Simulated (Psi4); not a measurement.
**Geometry relaxation, with input and output: SiH$_{3}$**

SiH$_{3}$, multiplicity 2, SMILES [SiH3], computed with PBE0/6-31G, UKS, dispersion D3(BJ) (Psi4 1.11).

The geometry comes from this level: PBE0-D4/def2-TZVP.

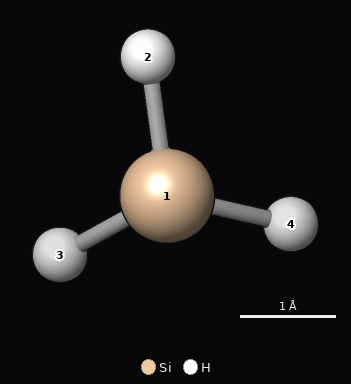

**Figure 1.** The structure as given in the input (ball-and-stick view, seen at a tilt; atoms are numbered from 1 in the order of the input).

### The input (run.py)
```python
import numpy as np
from ase.calculators.psi4 import Psi4
from ase.io import read
from ase.optimize import FIRE

a = read('h3si.xyz')
calc = Psi4(atoms=a, method='pbe0-d3(bj)', basis='6-31G', memory='1600MB', num_threads=1, charge=0, multiplicity=2, label='calc', reference='uks')
a.calc = calc

opt = FIRE(a)
done = opt.run(fmax=0.05, steps=40)
print('converged:', done)
for s, p in zip(a.symbols, a.positions):
    print(f'{s:2s} {p[0]:12.6f} {p[1]:12.6f} {p[2]:12.6f}')
```

### File h3si.xyz
```
4
H3Si
Si     0.293780    -0.026900    -0.164030
H      0.559150     0.665300     1.123900
H     -0.224040    -1.401650     0.060130
H     -0.628890     0.763250    -1.019990
```

Machine: 1 thread of Intel Xeon (Granite Rapids), 12 GiB of memory available, shared host.

Run as:
```bash
python run.py
```

### Log
```
gradient() will perform analytic gradient computation.

   => Loading Basis Set <=

    Name: 6-31G
    Role: ORBITAL
    Keyword: BASIS

   => PBE0-D3(BJ): Empirical Dispersion <=

        s6 =       1.000000
        s8 =       1.217700
        a1 =       0.414500
        a2 =       4.859300

         ---------------------------------------------------------
                                   SCF
                              UKS Reference
                        1 Threads,   1525 MiB Core
         ---------------------------------------------------------

  ==> Geometry <==

    Molecular point group: c1
    Full point group: C1

    Geometry (in Angstrom), charge = 0, multiplicity = 2:

       Center              X                  Y                   Z               Mass
    ------------   -----------------  -----------------  -----------------  -----------------
         SI           0.038556533793    -0.003530234452    -0.021527681527    27.976926534650
         H            0.308275473649     0.696969757334     1.281405641448     1.007825032230
         H           -0.484413468035    -1.395077451214     0.204713839739     1.007825032230
         H           -0.894180045807     0.796105964164    -0.888517372396     1.007825032230

  Running in c1 symmetry.

  Rotational constants: A =      4.59435  B =      4.59430  C =      2.71348 [cm^-1]
  Rotational constants: A = 137735.27667  B = 137733.74425  C =  81348.16081 [MHz]
  Nuclear repulsion =   15.420006104467124

  Charge       = 0
  Multiplicity = 2
  Electrons    = 17
  Nalpha       = 9
  Nbeta        = 8

  ==> Algorithm <==

  SCF Algorithm Type is DF.
  DIIS enabled.
  MOM disabled.
  Fractional occupation disabled.
  Guess Type is SAD.
  Energy threshold   = 1.00e-08
  Density threshold  = 1.00e-08
  Integral threshold = 1.00e-12

  ==> Primary Basis <==

  Basis Set: 6-31G
    Blend: 6-31G
    Number of shells: 13
    Number of basis functions: 19
    Number of Cartesian functions: 19
    Spherical Harmonics?: false
    Max angular momentum: 1

  ==> DFT Potential <==

   => LibXC <=

    Version 7.1.2

   => Composite Functional: PBE0-D3BJ2B <=

    PBE0-d3bj2b Hyb-GGA Exchange-Correlation Functional

    Deriv               =              1
    GGA                 =           TRUE
    Meta                =          FALSE

    Exchange Hybrid     =           TRUE
    MP2 Hybrid          =          FALSE

   => Exchange Functionals <=

    0.7500   Perdew, Burke & Ernzerhof

   => Exact (HF) Exchange <=

    0.2500               HF

   => Correlation Functionals <=

    1.0000   Perdew, Burke & Ernzerhof

   => LibXC Density Thresholds  <==

    XC_HYB_GGA_XC_PBEH:  1.00E-15

   => Molecular Quadrature <=

    Radial Scheme          =       TREUTLER
    Pruning Scheme         =           NONE
    Nuclear Scheme         =       TREUTLER

    Blocking Scheme        =         OCTREE
    BS radius alpha        =              1
    Pruning alpha          =              1
    Radial Points          =             75
    Spherical Points       =            302
    Total Points           =          87485
    Total Blocks           =            706
    Max Points             =            256
    Max Functions          =             19
    Weights Tolerance      =       1.00E-15

   => Loading Basis Set <=

    Name: (6-31G AUX)
    Role: JKFIT
    Keyword: DF_BASIS_SCF

  ==> Integral Setup <==

  DFHelper Memory: AOs need 0.001 GiB; user supplied 1.072 GiB.
  SCF_SUBTYPE=INCORE selected. In-core MEM_DF algorithm will be used.
  Using in-core AOs.

  ==> MemDFJK: Density-Fitted J/K Matrices <==

    J tasked:                   Yes
    K tasked:                   Yes
    wK tasked:                   No
    Memory [MiB]:              1097
    Algorithm:                 Core
    Schwarz Cutoff:           1E-12
    Mask sparsity (%):       0.0000
    Fitting Condition:        1E-10

   => Auxiliary Basis Set <=

  Basis Set: (6-31G AUX)
    Blend: CC-PVDZ-JKFIT
    Number of shells: 63
    Number of basis functions: 205
    Number of Cartesian functions: 205
    Spherical Harmonics?: false
    Max angular momentum: 3

  Cached 100.0% of DFT collocation blocks in 0.046 [GiB].

  Minimum eigenvalue in the overlap matrix is 4.2237336265E-02.
  Reciprocal condition number of the overlap matrix is 1.2332068535E-02.
    Using symmetric orthogonalization.

  ==> Pre-Iterations <==

  SCF Guess: Superposition of Atomic Densities via on-the-fly atomic UHF (no occupation information).

   -------------------------
    Irrep   Nso     Nmo
   -------------------------
     A         19      19
   -------------------------
    Total      19      19
   -------------------------

  ==> Iterations <==

                           Total Energy        Delta E     RMS |[F,P]|

   @DF-UKS iter SAD:  -290.69468189247107   -2.90695e+02   0.00000e+00
   @DF-UKS iter   1:  -291.04530678487345   -3.50625e-01   5.71894e-03 DIIS/ADIIS
   @DF-UKS iter   2:  -291.05353933243674   -8.23255e-03   3.03668e-03 DIIS/ADIIS
   @DF-UKS iter   3:  -291.05645032819842   -2.91100e-03   2.73517e-04 DIIS/ADIIS
   @DF-UKS iter   4:  -291.05648381104720   -3.34828e-05   6.90761e-05 DIIS
   @DF-UKS iter   5:  -291.05648850300787   -4.69196e-06   1.34721e-05 DIIS
   @DF-UKS iter   6:  -291.05648865249731   -1.49489e-07   9.49337e-07 DIIS
   @DF-UKS iter   7:  -291.05648865321422   -7.16909e-10   1.27299e-07 DIIS
   @DF-UKS iter   8:  -291.05648865323212   -1.79057e-11   1.64052e-08 DIIS
   @DF-UKS iter   9:  -291.05648865323229   -1.70530e-13   1.59854e-09 DIIS
  Energy and wave function converged.

  ==> Post-Iterations <==

   Electrons on quadrature grid:
      Nalpha   =    8.9999995794 ; deviation = -4.206e-07
      Nbeta    =    7.9999999231 ; deviation = -7.689e-08
      Ntotal   =   16.9999995025 ; deviation = -4.975e-07

   @Spin Contamination Metric:   1.915668218E-03
   @S^2 Expected:                7.500000000E-01
   @S^2 Observed:                7.519156682E-01
   @S   Expected:                5.000000000E-01
   @S   Observed:                5.000000000E-01

    Orbital Energies [Eh]
    ---------------------

    Alpha Occupied:

       1A    -66.259288     2A     -5.350238     3A     -3.686457
       4A     -3.681596     5A     -3.681596     6A     -0.565093
       7A     -0.371978     8A     -0.371977     9A     -0.235452

    Alpha Virtual:

      10A      0.061762    11A      0.061764    12A      0.089352
      13A      0.177183    14A      0.233849    15A      0.233849
      16A      0.246386    17A      0.943219    18A      0.981798
      19A      0.981800

    Beta Occupied:

       1A    -66.255657     2A     -5.345391     3A     -3.678604
       4A     -3.678604     5A     -3.674669     6A     -0.538302
       7A     -0.364029     8A     -0.364027

    Beta Virtual:

       9A     -0.095834    10A      0.079742    11A      0.079744
      12A      0.102299    13A      0.195479    14A      0.244844
      15A      0.244844    16A      0.292192    17A      0.947369
      18A      0.986171    19A      0.986173

    Final Occupation by Irrep:
              A
    DOCC [     8 ]
    SOCC [     1 ]
    NA   [     9 ]
    NB   [     8 ]

  @DF-UKS Final Energy:  -291.05648865323229

   => Energetics <=

    Nuclear Repulsion Energy =             15.4200061044671237
    One-Electron Energy =                -433.1669894353397581
    Two-Electron Energy =                 143.1779148938820754
    DFT Exchange-Correlation Energy =     -16.4862387171226992
    Empirical Dispersion Energy =          -0.0011814991190347
    VV10 Nonlocal Energy =                  0.0000000000000000
    Total Energy =                       -291.0564886532322930

  UHF NO Occupations:
  HONO-2 :    7  A 1.9997256
  HONO-1 :    8  A 1.9995907
  HONO-0 :    9  A 1.0000000
  LUNO+0 :   10  A 0.0004093
  LUNO+1 :   11  A 0.0002744
  LUNO+2 :   12  A 0.0002743
  LUNO+3 :   13  A 0.0000000

Computation Completed

Properties will be evaluated at   0.000000,   0.000000,   0.000000 [a0]

Properties computed using the SCF density matrix

 Multipole Moments:

 ------------------------------------------------------------------------------------
     Multipole            Electronic (a.u.)      Nuclear  (a.u.)        Total (a.u.)
 ------------------------------------------------------------------------------------

 L = 1.  Multiply by 2.5417464519 to convert [e a0] to [Debye]
 Dipole X            :          1.0002836           -1.0025499           -0.0022663
 Dipole Y            :         -0.0915887            0.0917934            0.0002047
 Dipole Z            :         -0.5585034            0.5597644            0.0012611
 Magnitude           :                                                    0.0026016

 ------------------------------------------------------------------------------------

	total time  =          1 seconds =       0.02 minutes

         ------------------------------------------------------------
                                   SCF GRAD
         ------------------------------------------------------------

  ==> Geometry <==

    Molecular point group: c1
    Full point group: C1

    Geometry (in Angstrom), charge = 0, multiplicity = 2:

       Center              X                  Y                   Z               Mass
    ------------   -----------------  -----------------  -----------------  -----------------
         SI           0.038556533793    -0.003530234452    -0.021527681527    27.976926534650
         H            0.308275473649     0.696969757334     1.281405641448     1.007825032230
         H           -0.484413468035    -1.395077451214     0.204713839739     1.007825032230
         H           -0.894180045807     0.796105964164    -0.888517372396     1.007825032230

  Nuclear repulsion =   15.420006104467124

  ==> Basis Set <==

  Basis Set: 6-31G
    Blend: 6-31G
    Number of shells: 13
    Number of basis functions: 19
    Number of Cartesian functions: 19
    Spherical Harmonics?: false
    Max angular momentum: 1

  ==> DFJKGrad: Density-Fitted SCF Gradients <==

    Gradient:                    1
    J tasked:                  Yes
    K tasked:                  Yes
    wK tasked:                  No
    Integrals threads:           1
    Memory [MiB]:             1144
    Schwarz Cutoff:          1E-12
    Fitting Condition:       1E-10

   => Auxiliary Basis Set <=

  Basis Set: (6-31G AUX)
    Blend: CC-PVDZ-JKFIT
    Number of shells: 63
    Number of basis functions: 205
    Number of Cartesian functions: 205
    Spherical Harmonics?: false
    Max angular momentum: 3

  ==> DFT Potential <==

   => LibXC <=

    Version 7.1.2

   => Composite Functional: PBE0-D3BJ2B <=

    PBE0-d3bj2b Hyb-GGA Exchange-Correlation Functional

    Deriv               =              1
    GGA                 =           TRUE
    Meta                =          FALSE

    Exchange Hybrid     =           TRUE
    MP2 Hybrid          =          FALSE

   => Exchange Functionals <=

    0.7500   Perdew, Burke & Ernzerhof

   => Exact (HF) Exchange <=

    0.2500               HF

   => Correlation Functionals <=

    1.0000   Perdew, Burke & Ernzerhof

   => LibXC Density Thresholds  <==

    XC_HYB_GGA_XC_PBEH:  1.00E-15

   => Molecular Quadrature <=

    Radial Scheme          =       TREUTLER
    Pruning Scheme         =           NONE
    Nuclear Scheme         =       TREUTLER

    Blocking Scheme        =         OCTREE
    BS radius alpha        =              1
    Pruning alpha          =              1
    Radial Points          =             75
    Spherical Points       =            302
    Total Points           =          87485
    Total Blocks           =            706
    Max Points             =            256
    Max Functions          =             19
    Weights Tolerance      =       1.00E-15

  -Total Gradient:
     Atom            X                  Y                   Z
    ------   -----------------  -----------------  -----------------
       1        0.000676379782    -0.000062247995    -0.000378025438
       2       -0.000430512072    -0.000185916293    -0.000210202826
       3       -0.000189103448     0.000464101354     0.000127807372
       4       -0.000056816463    -0.000217643798     0.000460680307

	total time  =          0 seconds =       0.00 minutes
```

### Standard output
```
Step     Time          Energy          fmax
FIRE:    0 08:27:24    -7920.041244        0.333182
FIRE:    1 08:27:25    -7920.044556        0.263113
FIRE:    2 08:27:27    -7920.048454        0.142804
FIRE:    3 08:27:28    -7920.049934        0.092482
FIRE:    4 08:27:29    -7920.049960        0.090143
FIRE:    5 08:27:31    -7920.050009        0.085567
FIRE:    6 08:27:32    -7920.050081        0.078971
FIRE:    7 08:27:33    -7920.050171        0.070675
FIRE:    8 08:27:34    -7920.050271        0.061079
FIRE:    9 08:27:36    -7920.050373        0.050659
FIRE:   10 08:27:37    -7920.050468        0.039973
converged: True
Si     0.296497    -0.027147    -0.165543
H      0.566216     0.673353     1.137390
H     -0.226473    -1.418694     0.060698
H     -0.636239     0.772489    -1.032533
```

### Trajectory as extended XYZ (Å, eV, eV/Å), 11 frames, from step=0 to step=10
```
4
Properties=species:S:1:pos:R:3:forces:R:3 step=0 energy=-7920.04131
Si    0.2938   -0.0269   -0.1640    0.1750  -0.0160  -0.0976
H     0.5592    0.6653    1.1239    0.0930   0.1566   0.2790
H    -0.2240   -1.4017    0.0601   -0.0873  -0.3197   0.0338
H    -0.6289    0.7632   -1.0200   -0.1807   0.1792  -0.2149
4
Properties=species:S:1:pos:R:3:forces:R:3 step=1 energy=-7920.04462
Si    0.2940   -0.0269   -0.1642    0.1208  -0.0110  -0.0674
H     0.5586    0.6670    1.1275    0.0798   0.1237   0.2180
H    -0.2264   -1.4047    0.0613   -0.0632  -0.2543   0.0233
H    -0.6322    0.7652   -1.0213   -0.1375   0.1417  -0.1739
4
Properties=species:S:1:pos:R:3:forces:R:3 step=2 energy=-7920.04852
Si    0.2944   -0.0270   -0.1644    0.0271  -0.0025  -0.0151
H     0.5577    0.6700    1.1339    0.0570   0.0668   0.1125
H    -0.2305   -1.4102    0.0633   -0.0217  -0.1410   0.0056
H    -0.6380    0.7686   -1.0238   -0.0623   0.0766  -0.1032
4
Properties=species:S:1:pos:R:3:forces:R:3 step=3 energy=-7920.05000
Si    0.2948   -0.0270   -0.1646   -0.0805   0.0074   0.0449
H     0.5575    0.6738    1.1415    0.0293   0.0001  -0.0107
H    -0.2348   -1.4172    0.0654    0.0262  -0.0079  -0.0147
H    -0.6443    0.7729   -1.0273    0.0249   0.0005  -0.0193
4
Properties=species:S:1:pos:R:3:forces:R:3 step=4 energy=-7920.05002
Si    0.2948   -0.0270   -0.1646   -0.0785   0.0072   0.0438
H     0.5577    0.6738    1.1414    0.0291   0.0006  -0.0096
H    -0.2346   -1.4172    0.0652    0.0255  -0.0088  -0.0144
H    -0.6441    0.7728   -1.0274    0.0239   0.0010  -0.0197
4
Properties=species:S:1:pos:R:3:forces:R:3 step=5 energy=-7920.05007
Si    0.2947   -0.0270   -0.1645   -0.0745   0.0068   0.0416
H     0.5582    0.6737    1.1411    0.0287   0.0016  -0.0075
H    -0.2341   -1.4173    0.0650    0.0240  -0.0106  -0.0137
H    -0.6436    0.7728   -1.0277    0.0218   0.0021  -0.0204
4
Properties=species:S:1:pos:R:3:forces:R:3 step=6 energy=-7920.05015
Si    0.2946   -0.0270   -0.1645   -0.0687   0.0063   0.0384
H     0.5589    0.6737    1.1408    0.0280   0.0030  -0.0045
H    -0.2334   -1.4174    0.0646    0.0219  -0.0131  -0.0128
H    -0.6430    0.7728   -1.0281    0.0189   0.0037  -0.0213
4
Properties=species:S:1:pos:R:3:forces:R:3 step=7 energy=-7920.05023
Si    0.2945   -0.0270   -0.1645   -0.0615   0.0056   0.0343
H     0.5599    0.6736    1.1403    0.0270   0.0046  -0.0009
H    -0.2325   -1.4176    0.0641    0.0193  -0.0159  -0.0116
H    -0.6421    0.7727   -1.0287    0.0152   0.0056  -0.0222
4
Properties=species:S:1:pos:R:3:forces:R:3 step=8 energy=-7920.05034
Si    0.2944   -0.0270   -0.1644   -0.0532   0.0049   0.0297
H     0.5610    0.6736    1.1398    0.0257   0.0064   0.0032
H    -0.2314   -1.4178    0.0635    0.0163  -0.0189  -0.0100
H    -0.6410    0.7727   -1.0294    0.0111   0.0077  -0.0230
4
Properties=species:S:1:pos:R:3:forces:R:3 step=9 energy=-7920.05044
Si    0.2943   -0.0269   -0.1643   -0.0441   0.0040   0.0246
H     0.5624    0.6736    1.1393    0.0241   0.0081   0.0072
H    -0.2302   -1.4181    0.0628    0.0131  -0.0217  -0.0083
H    -0.6399    0.7727   -1.0303    0.0069   0.0096  -0.0235
4
Properties=species:S:1:pos:R:3:forces:R:3 step=10 energy=-7920.05053
Si    0.2941   -0.0269   -0.1642   -0.0348   0.0032   0.0194
H     0.5639    0.6736    1.1387    0.0221   0.0096   0.0108
H    -0.2288   -1.4185    0.0620    0.0097  -0.0239  -0.0066
H    -0.6386    0.7727   -1.0312    0.0029   0.0112  -0.0237
```

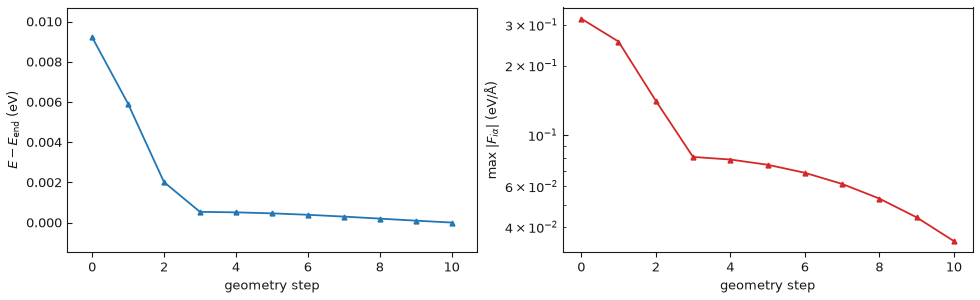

**Figure 2.** Progress of the relaxation, step by step (steps are counted from 0).

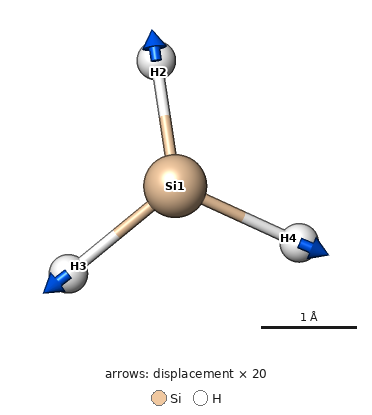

**Figure 3.** The starting structure with the displacements as blue arrows, magnified 20 times (ball-and-stick view, seen at a tilt). The two geometries are laid on each other by the best rigid fit. The largest moves after the best rigid fit, 0.017 Å, are those of H2, H3 and H4. By element the largest moves are H 0.017 Å, Si 0.003 Å. Distances before and after: Si1–H2 1.486 → 1.504 Å. After 10 geometry steps the energy has fallen by 0.009 eV. The largest force component goes from 0.32 to 0.035 eV/Å. (Atoms are counted from 1 in the order of the input.)

### Results in brief

| quantity | value |
| --- | --- |
| outcome | converged |
| total energy | −291.056489 hartree |
| dispersion energy | −0.001181 hartree |
| basis functions | 19 |
| ⟨S²⟩ | 0.752 |
| dipole moment | 0.01 D |
| wall time | 17 s |
| peak memory | 0.37 GiB |
